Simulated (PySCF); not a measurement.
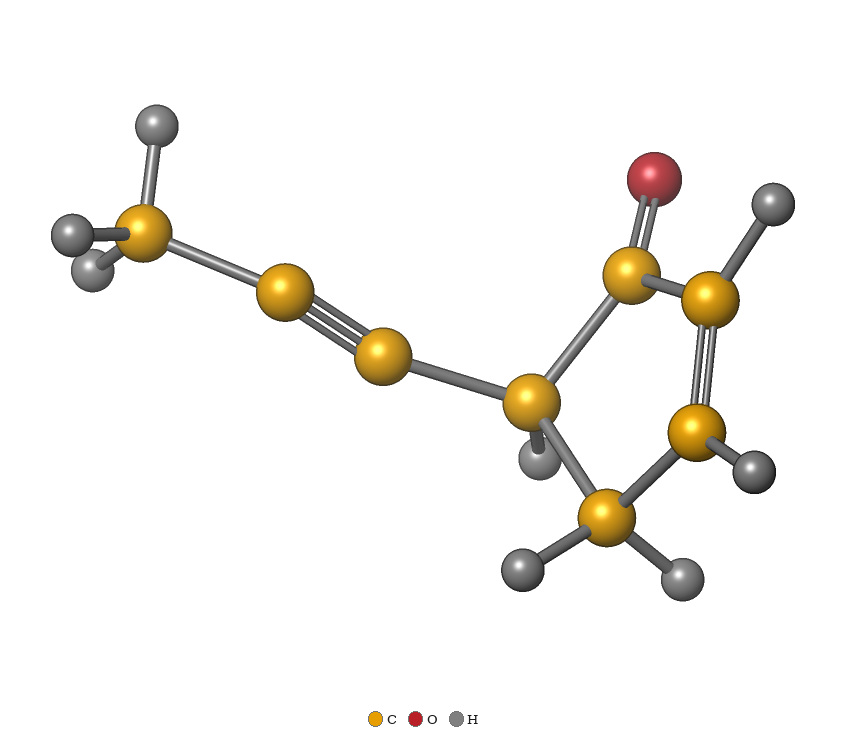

Geometry: a frame of a GFN2-xTB molecular-dynamics simulation, not a minimum. Level of theory: PBE0/pcSseg-1, gas phase (PySCF 2.14.0).

> Estimate the dipole moment.

3.32 D.

> Give the HOMO energy (Kohn–Sham orbital) at this level.

−7.05 eV.

> Estimate the LUMO energy (Kohn–Sham orbital).

−1.84 eV.

The PBE0/pcSseg-1 NMR shielding run behind this (17 atoms in its input) took 76 s on one thread (processor not recorded).
